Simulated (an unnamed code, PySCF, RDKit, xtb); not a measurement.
# Solving [BSiN2H4]+, step by step, part 3 of 3

Only the formula [BSiN2H4]+ is given (charge +1). Aim: find the structure of lowest free energy at 400 K, then its properties.

xtb, the unnamed code and PySCF; isolated molecules. The steps go on from the part before.

### 16 Electronic excitations (TD-CAM-B3LYP/def2-SVPD)

An in-house driver calls PySCF's response routines at TD-CAM-B3LYP/def2-SVPD; it has no typed input.

Output:

```text
coarse grid: 7320 points
cycle   1  E = -425.7254142583  dE =  6.475e-01  |g| = 3.966e-01  |ddm| = 3.957e+00
cycle   2  E = -425.7270052958  dE = -1.591e-03  |g| = 4.349e-01  |ddm| = 9.617e-01
cycle   3  E = -425.7682772264  dE = -4.127e-02  |g| = 6.043e-02  |ddm| = 4.481e-01
cycle   4  E = -425.7690677287  dE = -7.905e-04  |g| = 2.073e-02  |ddm| = 1.209e-01
cycle   5  E = -425.7691548931  dE = -8.716e-05  |g| = 6.960e-03  |ddm| = 3.133e-02
cycle   6  E = -425.7691657494  dE = -1.086e-05  |g| = 1.210e-03  |ddm| = 1.055e-02
cycle   7  E = -425.7691661970  dE = -4.475e-07  |g| = 2.176e-04  |ddm| = 3.312e-03
final grid: 66608 points
cycle   8  E = -425.8203924708  dE = -1.727e-05  |g| = 3.757e-03  |ddm| = 3.293e-02
cycle   9  E = -425.8203914533  dE =  1.018e-06  |g| = 4.478e-03  |ddm| = 8.187e-03
cycle  10  E = -425.8203955884  dE = -4.135e-06  |g| = 1.973e-04  |ddm| = 3.791e-03
cycle  11  E = -425.8203955938  dE = -5.402e-09  |g| = 1.836e-04  |ddm| = 4.483e-04
cycle  12  E = -425.8203956013  dE = -7.543e-09  |g| = 2.897e-05  |ddm| = 2.122e-04
cycle  13  E = -425.8203956016  dE = -2.736e-10  |g| = 8.653e-06  |ddm| = 6.455e-05
converged SCF energy = -425.8203956016

Static polarisability (au): isotropic 47.246, principal 38.562 48.177 55.000

Singlet excitations
state   eV       nm        f      main configurations
  1   4.2588    291.1   0.05059   H->L 0.98
  2   6.2534    198.3   0.02309   H->L+2 0.58, H->L+1 0.34
  3   6.3747    194.5   0.08914   H->L+1 0.53, H-1->L 0.25, H->L+2 0.17
  4   6.4905    191.0   0.08297   H-1->L 0.67, H->L+2 0.19, H->L+1 0.10
  5   7.7293    160.4   0.00416   H-3->L 0.87, H-2->L 0.10
  6   7.7609    159.8   0.07050   H->L+3 0.92
  7   8.0792    153.5   0.00280   H-1->L+1 0.94
  8   8.1380    152.4   0.01321   H-2->L 0.80, H-3->L 0.09

Triplet excitations (Tamm-Dancoff, eV): 2.6534 4.6622 5.4737
```

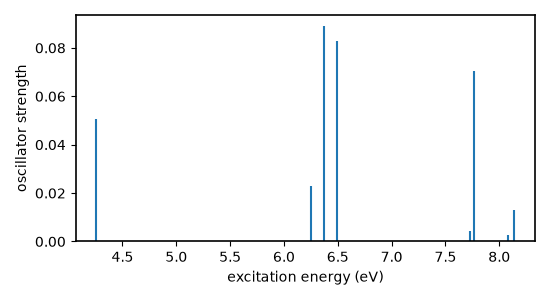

Vertical excitations as sticks.

The roots found:

| excited state | energy (eV) | strength |
| --- | --- | --- |
| 1 | 4.259 | 0.0506 |
| 2 | 6.253 | 0.0231 |
| 3 | 6.375 | 0.0891 |
| 4 | 6.490 | 0.0830 |
| 5 | 7.729 | 0.0042 |
| 6 | 7.761 | 0.0705 |
| 7 | 8.079 | 0.0028 |
| 8 | 8.138 | 0.0132 |

### 17 NMR shieldings (GIAO PBE0/pcSseg-1)

An in-house driver calls PySCF's response routines at GIAO PBE0/pcSseg-1; it has no typed input.

Output:

```text
coarse grid: 7320 points
cycle   1  E = -425.6962068425  dE =  6.155e-01  |g| = 3.967e-01  |ddm| = 2.470e+00
cycle   2  E = -425.6528832310  dE =  4.332e-02  |g| = 5.943e-01  |ddm| = 7.827e-01
cycle   3  E = -425.7338056037  dE = -8.092e-02  |g| = 7.262e-02  |ddm| = 4.522e-01
cycle   4  E = -425.7347698278  dE = -9.642e-04  |g| = 3.118e-02  |ddm| = 6.543e-02
cycle   5  E = -425.7349655883  dE = -1.958e-04  |g| = 8.387e-03  |ddm| = 2.691e-02
cycle   6  E = -425.7349803704  dE = -1.478e-05  |g| = 1.255e-03  |ddm| = 7.510e-03
cycle   7  E = -425.7349807520  dE = -3.816e-07  |g| = 3.104e-04  |ddm| = 1.805e-03
final grid: 66608 points
cycle   8  E = -425.7492161623  dE = -1.848e-05  |g| = 7.019e-03  |ddm| = 1.313e-02
cycle   9  E = -425.7492038373  dE =  1.233e-05  |g| = 1.037e-02  |ddm| = 1.080e-02
cycle  10  E = -425.7492267142  dE = -2.288e-05  |g| = 7.072e-04  |ddm| = 6.653e-03
cycle  11  E = -425.7492267947  dE = -8.051e-08  |g| = 3.277e-04  |ddm| = 6.786e-04
cycle  12  E = -425.7492268172  dE = -2.255e-08  |g| = 6.109e-05  |ddm| = 2.434e-04
cycle  13  E = -425.7492268180  dE = -7.395e-10  |g| = 1.450e-05  |ddm| = 4.992e-05
converged SCF energy = -425.7492268180

GIAO shielding tensors (ppm)
atom      isotropic    diamagn.    paramagn.     s11        s22        s33       span
  0 B       53.902     195.668    -141.767     10.862     63.375     87.468     76.607
  1 N        4.521     327.488    -322.967   -216.490     16.158    213.896    430.386
  2 N      202.137     324.873    -122.736    154.310    201.720    250.382     96.072
  3 Si     138.894     874.154    -735.261   -258.277    177.473    497.484    755.761
  4 H       22.048      27.880      -5.831     19.228     23.245     23.672      4.444
  5 H       28.309      31.810      -3.501     23.081     25.199     36.646     13.565
  6 H       28.401      29.882      -1.481     22.921     25.058     37.225     14.304
  7 H       24.997      26.390      -1.393     23.413     24.738     26.839      3.426
```

Isotropic shieldings (absolute, not shifts):

| atoms | shielding (ppm) |
| --- | --- |
| B1 | 53.9 |
| N2 | 4.5 |
| N3 | 202.1 |
| Si4 | 138.9 |
| H5 | 22.05 |
| H6 | 28.31 |
| H7 | 28.40 |
| H8 | 25.00 |

### 18 One electron fewer at the same geometry (PBE0/def2-TZVPD)

Input file input.yaml:

```yaml
crystal:
  periodic: [false, false, false]
  atoms:
    - {symbol: B, position_ang: [-0.991792, -1.522286, 1.417934]}
    - {symbol: "N", position_ang: [-2.095079, -1.382824, 0.556927]}
    - {symbol: N, position_ang: [0.159038, -1.038747, 0.519931]}
    - {symbol: Si, position_ang: [-1.299570, -0.525842, -0.749292]}
    - {symbol: H, position_ang: [-3.068322, -1.606307, 0.754293]}
    - {symbol: H, position_ang: [0.778557, -0.322821, 0.916976]}
    - {symbol: H, position_ang: [0.780317, -1.791827, 0.199672]}
    - {symbol: H, position_ang: [-0.901430, -1.859827, 2.561656]}
basis:
  gaussian:
    orbitals: def2-TZVPD
magnetization:
  spin_polarized: true
  initial_magnetization: 1
hamiltonian:
  xc: {name: PBE0}
total_charge: 2
```

Started as:

```
$ dft run input.yaml --threads 2 --pin off --max-ram 4350MiB --events-out events.jsonl --progress --plain --runs-dir runs
```

Output (excerpt; [...] marks lines left out):

```text
Warning: RAYON_NUM_THREADS=2 ignored (pool sized by the plan → 2); use --threads N
Functional definition: PBE0
  name "PBE0"
[...]
1023 factors; their error is unknown
[...]
mean field -11572.59268001 eV, -425.2849368054 hartree, gradient 4.2e-5 eV, S^2 0.757695; 0 other end points of the search recorded, 0 dependent functions left out
reference -11572.59270962 eV, -425.2849378934 hartree; 18, 17 occupied and 172, 173 virtual orbitals, 1023 factors
Total energy: -11572.59270962 eV, -425.2849378934 hartree
```

Wall time 9.9 s (2 threads of Intel Xeon Platinum 8259CL at 2.50GHz (Skylake/Cascade Lake), shared host).

Difference from the parent: 15.13 eV.

### 19 One electron more at the same geometry (PBE0/def2-TZVPD)

Input file input.yaml:

```yaml
crystal:
  periodic: [false, false, false]
  atoms:
    - symbol: B
      position_ang: [-0.991792, -1.522286, 1.417934]
    - symbol: N
      position_ang: [-2.095079, -1.382824, 0.556927]
    - symbol: "N"
      position_ang: [0.159038, -1.038747, 0.519931]
    - symbol: Si
      position_ang: [-1.299570, -0.525842, -0.749292]
    - symbol: H
      position_ang: [-3.068322, -1.606307, 0.754293]
    - symbol: H
      position_ang: [0.778557, -0.322821, 0.916976]
    - symbol: H
      position_ang: [0.780317, -1.791827, 0.199672]
    - symbol: H
      position_ang: [-0.901430, -1.859827, 2.561656]
basis:
  gaussian:
    orbitals: def2-TZVPD
magnetization:
  spin_polarized: true
  initial_magnetization: 1
hamiltonian:
  xc: pbe0
scf:
  lower_state_search: "off"
```

Started as:

```
$ dft run input.yaml --threads 2 --pin off --max-ram 4350MiB --events-out events.jsonl --progress --plain --runs-dir runs
```

Output (excerpt; [...] marks lines left out):

```text
Warning: RAYON_NUM_THREADS=2 ignored (pool sized by the plan → 2); use --threads N
Functional definition: PBE0
  name "PBE0"
[...]
1023 factors; their error is unknown
[...]
mean field -11593.35697957 eV, -426.0480107396 hartree, gradient 4.9e-6 eV, S^2 0.762116; 0 other end points of the search recorded, 0 dependent functions left out
reference -11593.35701772 eV, -426.0480121416 hartree; 19, 18 occupied and 171, 172 virtual orbitals, 1023 factors
Total energy: -11593.35701772 eV, -426.0480121416 hartree
Checks for a lower state left out: stability, starts, cluster_reference, orbital_swaps, neighbouring_geometries, increment
```

It took 7.5 s on 2 threads of Intel Xeon Platinum 8259CL at 2.50GHz (Skylake/Cascade Lake), shared host.

Parent less the species with the added electron: 5.63 eV.

### 20 The triplet at the same geometry (PBE0/def2-TZVPD)

Input file input.yaml:

```yaml
basis:
  gaussian: {orbitals: def2-TZVPD}
crystal:
  periodic: [false, false, false]
  atoms:
    - {symbol: B, position_ang: [-0.991792, -1.522286, 1.417934]}
    - {symbol: "N", position_ang: [-2.095079, -1.382824, 0.556927]}
    - {symbol: "N", position_ang: [0.159038, -1.038747, 0.519931]}
    - {symbol: Si, position_ang: [-1.299570, -0.525842, -0.749292]}
    - {symbol: H, position_ang: [-3.068322, -1.606307, 0.754293]}
    - {symbol: H, position_ang: [0.778557, -0.322821, 0.916976]}
    - {symbol: H, position_ang: [0.780317, -1.791827, 0.199672]}
    - {symbol: H, position_ang: [-0.901430, -1.859827, 2.561656]}
total_charge: 1
magnetization: {spin_polarized: true, initial_magnetization: 2}
hamiltonian: {xc: {name: PBE0}}
```

Started as:

```
$ dft run input.yaml --threads 2 --pin off --max-ram 4350MiB --events-out events.jsonl --progress --plain --runs-dir runs
```

Output (excerpt; [...] marks lines left out):

```text
Warning: RAYON_NUM_THREADS=2 ignored (pool sized by the plan → 2); use --threads N
Functional definition: PBE0
  name "PBE0"
[...]
1023 factors; their error is unknown
[...]
mean field -11585.15633629 eV, -425.7466426577 hartree, gradient 8.0e-5 eV, S^2 2.002712; 0 other end points of the search recorded, 0 dependent functions left out
reference -11585.15636920 eV, -425.7466438671 hartree; 19, 17 occupied and 171, 173 virtual orbitals, 1023 factors
Total energy: -11585.15636920 eV, -425.7466438671 hartree
```

Wall time 9.9 s (2 threads of Intel Xeon Platinum 8259CL at 2.50GHz (Skylake/Cascade Lake), shared host).

It lies 2.57 eV above the singlet.

### 21 Stability of the closed-shell solution (PBE0/def2-SVP)

Input file calc.py:

```python
from pyscf import gto, dft

system = gto.M(
    atom=[
    ('B', (-0.991792, -1.522286, 1.417934)),
    ('N', (-2.095079, -1.382824, 0.556927)),
    ('N', (0.159038, -1.038747, 0.519931)),
    ('Si', (-1.299570, -0.525842, -0.749292)),
    ('H', (-3.068322, -1.606307, 0.754293)),
    ('H', (0.778557, -0.322821, 0.916976)),
    ('H', (0.780317, -1.791827, 0.199672)),
    ('H', (-0.901430, -1.859827, 2.561656)),
],
    verbose=3,
    spin=0,
    max_memory=3100,
    charge=1,
    basis='def2-svp',
)

mf = dft.RKS(system, xc='pbe0')
mf = mf.density_fit(auxbasis='def2-universal-jkfit')
mf.grids.level = 3
mf.max_cycle = 100
mf.kernel()
if not mf.converged:
    mf = mf.newton().run(mf.mo_coeff, mf.mo_occ)

etot = mf.e_tot
print('E(%s) = %.9f' % ('PBE0', etot))
mo_i, mo_e, stable_i, stable_e = mf.stability(internal=True, external=True, return_status=True)
print('stable: internal', stable_i, 'external', stable_e)
```

Started as:

```
$ OMP_NUM_THREADS=2 python calc.py
```

Output:

```text
converged SCF energy = -425.587878901935
E(PBE0) = -425.587878902
<class 'pyscf.df.df_jk.DFRKS'> wavefunction is stable in the internal stability analysis
<class 'pyscf.df.df_jk.DFRKS'> wavefunction is stable in the real -> complex stability analysis
<class 'pyscf.df.df_jk.DFRKS'> wavefunction is stable in the RHF/RKS -> UHF/UKS stability analysis
stable: internal True external True
```

### 22 Results

What follows sums up all 3 parts.

```
                                                       quantity                                                                                 value
                                         lowest structure found                                                    [BH]1[NH][Si][NH2]1 ‡, singlet, C1
                                                  next finalist                                 [NH3][BH][N][Si] ‡, singlet, 6.3 kcal/mol higher in G
                      share at equilibrium, among the finalists                                                                               100.0 %
                                                         funnel  122 starts, 87 minima at GFN2-xTB, 11 screening runs, 3 rescued, 5 relaxed, 3 ranked
harmonic wavenumbers, lowest and highest (PBE0-D3(BJ)/def2-SVP)                                                                      76 and 3628 cm⁻¹
                            rotational constants, same geometry                                                           0.3509, 0.2537, 0.1514 cm⁻¹
                                  HOMO energy (PBE0/def2-TZVPD)                                                                             -12.89 eV
                                  LUMO energy (PBE0/def2-TZVPD)                                                                              -7.60 eV
                                HOMO–LUMO gap (PBE0/def2-TZVPD)                                                                               5.29 eV
                     lowest excitation (TD-CAM-B3LYP/def2-SVPD)                                                                   4.26 eV (f = 0.051)
                   strongest of the states computed, same level                                                                   6.37 eV (f = 0.089)
            lowest triplet excitation, same level, Tamm-Dancoff                                                                               2.65 eV
                                     vertical ionisation energy                                                                              15.13 eV
                 vertical recombination energy (electron added)                                                                               5.63 eV
                                  vertical triplet less singlet                                                                              +2.57 eV
```

In words: The search ends on `[BH]1[NH][Si][NH2]1` ‡. The margin of 6.3 kcal/mol over the next finalist is beyond the usual error of the last level; it says nothing of structures that weren't ranked. HF/STO-3G, r2SCAN-D4/def2-SVP, PBE0-D3(BJ)/def2-SVP, HF/def2-TZVP and MP2/def2-TZVP already put its bonding pattern lowest among the structures in one piece; GFN2-xTB favours the singlet [NH2+]=BN=[SiH2]. The search is not exhaustive (a finite list of starts, one conformer a finalist), so a lower isomer can't be ruled out. Patterns outside the rules of the enumeration were met only by chance.

‡ marks the bonded skeleton alone, with all bonds drawn single: no Lewis structure was assigned that passes a check against the bond lengths.
